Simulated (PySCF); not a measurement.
# C₂H₆O₂Si₂: runs on many settings, part 2 of 2

PySCF 2.14.0. Atoms count from 0. Earlier steps stand in the parts before.

**5. Shielding tensors: PBE0/aug-pcSseg-1**

Job settings and geometry (Å):

```
{"job": {"kind": "nmr", "xc": "PBE0", "basis": "aug-pcSseg-1", "pop": true}, "charge": 0, "multiplicity": 1}
C      2.236791    -1.280967     1.360800
C      1.545980    -0.382829     0.960488
Si     0.467225     1.000240     0.351315
O      1.276243     2.017856    -0.615079
O     -0.746501     0.317975    -0.488771
Si    -2.033244    -0.624807    -0.746679
H      2.844379    -2.065720     1.711102
H     -0.053926     1.849464     1.405977
H      1.566274     1.763877    -1.487449
H     -3.148171    -0.076322     0.024189
H     -1.704059    -1.981716    -0.312647
H     -2.249792    -0.537738    -2.189272
```

Method: GIAO PBE0/aug-pcSseg-1 NMR shielding, non-relativistic, gas phase.

Log:

```text
coarse grid: 11312 points
cycle   1  E = -808.5381980641  dE =  7.250e-01  |g| = 1.019e+00  |ddm| = 5.802e+00
cycle   2  E = -808.2657032594  dE =  2.725e-01  |g| = 1.571e+00  |ddm| = 3.736e+00
cycle   3  E = -808.7188835620  dE = -4.532e-01  |g| = 1.483e-01  |ddm| = 2.760e+00
cycle   4  E = -808.7230317870  dE = -4.148e-03  |g| = 6.925e-02  |ddm| = 3.693e-01
cycle   5  E = -808.7238289463  dE = -7.972e-04  |g| = 3.839e-02  |ddm| = 1.309e-01
cycle   6  E = -808.7241813171  dE = -3.524e-04  |g| = 6.382e-03  |ddm| = 4.492e-02
cycle   7  E = -808.7241890821  dE = -7.765e-06  |g| = 2.544e-03  |ddm| = 9.985e-03
final grid: 100920 points
cycle   8  E = -808.7800696604  dE = -1.213e-05  |g| = 9.945e-03  |ddm| = 9.619e-02
cycle   9  E = -808.7800399212  dE =  2.974e-05  |g| = 1.621e-02  |ddm| = 3.365e-02
cycle  10  E = -808.7800866813  dE = -4.676e-05  |g| = 1.166e-03  |ddm| = 2.130e-02
cycle  11  E = -808.7800869556  dE = -2.743e-07  |g| = 4.820e-04  |ddm| = 2.093e-03
cycle  12  E = -808.7800870114  dE = -5.585e-08  |g| = 1.185e-04  |ddm| = 7.861e-04
cycle  13  E = -808.7800870146  dE = -3.146e-09  |g| = 3.869e-05  |ddm| = 1.822e-04
cycle  14  E = -808.7800870148  dE = -2.403e-10  |g| = 9.254e-06  |ddm| = 6.095e-05
converged SCF energy = -808.7800870148

GIAO shielding tensors (ppm)
atom      isotropic    diamagn.    paramagn.     s11        s22        s33       span
  0 C       88.119     257.180    -169.061      4.506      7.681    252.172    247.666
  1 C       94.902     241.695    -146.793     -3.935     -0.480    289.121    293.056
  2 Si     409.908     874.334    -464.426    387.063    413.015    429.646     42.582
  3 O      271.757     388.620    -116.863    227.539    290.909    296.821     69.282
  4 O      276.164     428.404    -152.240    245.753    264.204    318.533     72.780
  5 Si     392.763     879.688    -486.925    357.739    361.154    459.398    101.659
  6 H       29.991      37.776      -7.784     24.960     25.083     39.931     14.972
  7 H       26.971      23.471       3.500     24.037     24.364     32.513      8.476
  8 H       29.607      30.437      -0.830     22.561     24.516     41.743     19.182
  9 H       26.443      27.565      -1.122     23.088     24.808     31.433      8.345
 10 H       26.366      29.449      -3.083     22.879     25.453     30.766      7.887
 11 H       26.511      27.911      -1.400     22.959     25.009     31.566      8.607
```

It took 26 s on 1 thread of Arm Neoverse V1, shared host; peak memory 0.86 GiB.

This run: δ C0 99.2, C1 92.4, Si5 -43.7, Si2 -60.8, H9 5.22, H7 4.69 ppm (means over like atoms).

**6. TDDFT and polarisability: B97-2/3-21G**

Same as in step 5 but for these lines:

```diff
@@ -1,2 +1,2 @@
-{"job": {"kind": "nmr", "xc": "PBE0", "basis": "aug-pcSseg-1", "pop": true}, "charge": 0, "multiplicity": 1}
+{"job": {"kind": "uv", "xc": "B97-2", "basis": "3-21G", "nstates": 1, "ntriplets": 5, "tda": true}, "charge": 0, "multiplicity": 1}
 C      2.236791    -1.280967     1.360800
```

Level: TDA B97-2/3-21G, vertical, gas phase, core orbitals frozen in the response.

Log:

```text
coarse grid: 11312 points
cycle   1  E = -804.6772541870  dE =  3.639e-01  |g| = 9.745e-01  |ddm| = 3.618e+00
cycle   2  E = -804.4509747872  dE =  2.263e-01  |g| = 1.449e+00  |ddm| = 2.319e+00
cycle   3  E = -804.8433963125  dE = -3.924e-01  |g| = 1.486e-01  |ddm| = 1.572e+00
cycle   4  E = -804.8474290085  dE = -4.033e-03  |g| = 8.582e-02  |ddm| = 2.238e-01
cycle   5  E = -804.8487953327  dE = -1.366e-03  |g| = 3.623e-02  |ddm| = 9.629e-02
cycle   6  E = -804.8491101404  dE = -3.148e-04  |g| = 9.221e-03  |ddm| = 3.468e-02
cycle   7  E = -804.8491288877  dE = -1.875e-05  |g| = 1.448e-03  |ddm| = 9.059e-03
cycle   8  E = -804.8491293937  dE = -5.060e-07  |g| = 1.868e-04  |ddm| = 1.879e-03
final grid: 100920 points
cycle   9  E = -804.8999118310  dE = -1.104e-05  |g| = 4.109e-03  |ddm| = 1.181e-02
cycle  10  E = -804.8999084941  dE =  3.337e-06  |g| = 6.005e-03  |ddm| = 9.574e-03
cycle  11  E = -804.8999153430  dE = -6.849e-06  |g| = 5.113e-04  |ddm| = 5.578e-03
cycle  12  E = -804.8999153988  dE = -5.573e-08  |g| = 1.697e-04  |ddm| = 6.080e-04
cycle  13  E = -804.8999154032  dE = -4.449e-09  |g| = 8.513e-05  |ddm| = 2.027e-04
cycle  14  E = -804.8999154049  dE = -1.638e-09  |g| = 3.265e-05  |ddm| = 9.394e-05
cycle  15  E = -804.8999154051  dE = -2.524e-10  |g| = 3.524e-06  |ddm| = 2.831e-05
converged SCF energy = -804.8999154051

Static polarisability (au): isotropic 55.078, principal 44.761 49.171 71.303

Singlet excitations
state   eV       nm        f      main configurations
  1   6.6624    186.1   0.00129   H->L+1 0.40, H-1->L 0.35, H->L 0.09

Triplet excitations (Tamm-Dancoff, eV): 5.4420 6.0489 6.0564 6.6768 7.1596
```

Run time: 4.3 s. Hardware: 1 thread of Arm Neoverse V1, shared host.

Key values: HOMO -7.90 eV, LUMO 0.39 eV; lowest singlet 6.66 eV.

**7. Side by side: electronic excitations**

Excitations and ground-state properties, with basis size and wall time:

```
        run  lowest singlet (eV)  brightest (eV)      f  gap (eV)  α (Å³)  μ (D)  functions   time
 OLYP/6-31G                 6.29            6.78  0.017      6.16    8.95   2.24         74   14 s
B97-2/3-21G                 6.66            6.66  0.001      8.29    8.16   2.07         74  4.3 s
```

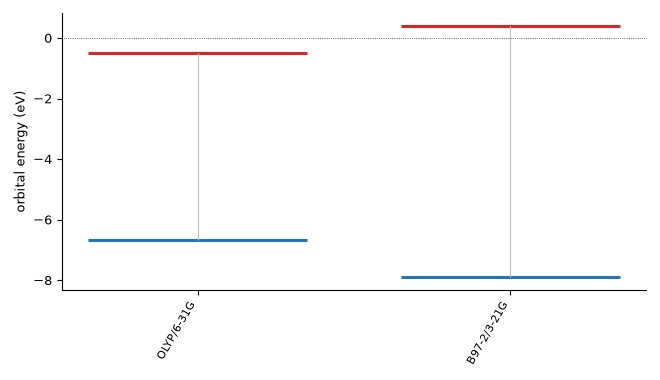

HOMO (blue) and LUMO (red) run by run.

**8. Side by side: NMR shifts**

Shifts (ppm) of some atoms, chosen among heavy atoms and hydrogens apart, means over like atoms, with basis size and wall time:

```
              run    C0    H9    H8    Si5    Si2    O3    O4  functions  time
     PBE/pcSseg-1  93.2  5.43  2.25  -50.6  -67.5  68.5  60.7        146  29 s
PBE0/aug-pcSseg-1  99.2  5.22  2.06  -43.7  -60.8  53.4  49.0        224  26 s
```

**9. Results**

What follows sums up all 2 parts.

```
                                                                  quantity                                            value
                                               lowest singlet (OLYP/6-31G)                      6.29 eV (197 nm), f = 0.001
                                  brightest single state of those computed                      state 6, 6.78 eV, f = 0.017
                                                            lowest triplet                                          5.23 eV
potential on the surface of density 0.002 e/bohr³, 1st and 99th percentile                               -1.83 V and 2.24 V
                                     ¹³C shifts against TMS (PBE/pcSseg-1)                                   93.2, 87.9 ppm
     ¹H shifts against TMS (PBE/pcSseg-1, means over atoms taken as alike)                       5.43, 4.74, 2.25, 1.64 ppm
                                    ²⁹Si shifts against TMS (PBE/pcSseg-1)                                 -50.6, -67.5 ppm
                                     ¹⁷O shifts against H2O (PBE/pcSseg-1)                                   68.5, 60.7 ppm
                                               range of the lowest singlet                                  6.29 to 6.66 eV
                                                  range of the shift of O3                                 53.4 to 68.5 ppm
                                             property runs in this session  5, of which 1 failed and 0 gave unsound results
```

Single values in the summary come from the first sound run of each kind (OLYP/6-31G; PBE/pcSseg-1), which need not be the best level. The lowest singlet, at 6.29 eV, is HOMO→LUMO+1 0.84, HOMO−1→LUMO 0.09 and is weak; of the 6 states computed, the strongest absorption comes from state 6 at 6.78 eV (the last computed, so partners may be missing). The lowest triplet lies 1.06 eV below the lowest singlet. At OLYP/6-31G, states above −ε(HOMO) (6.66 eV) lie where TDDFT describes them poorly and they hang on the basis; the brightest is among them. The basis of OLYP/6-31G has no diffuse functions, so Rydberg states are missing and the high states are unreliable. At OLYP/6-31G, counted by nearest atom on the grid, the HOMO lies on C0, C1 about 29 % each; O4 18 %, the LUMO on C0, C1 about 21 % each; O4 11 %. At PBE/pcSseg-1: The largest span, 291 ppm, is at C1, where the paramagnetic term is -167 ppm. The lowest singlet runs from 6.29 eV (OLYP/6-31G) to 6.66 eV (B97-2/3-21G), while the orbital gap spans 6.16 to 8.29 eV. The lowest state need not be the same one in every run. The runs solved for a few states only, so the brightest column depends on that window. In ppm, O3 moves most: its shift spreads over 15.1 ppm, from 53.4 (PBE0/aug-pcSseg-1) to 68.5 (PBE/pcSseg-1). Most of that comes from the computed reference, not from the atom's own shielding.
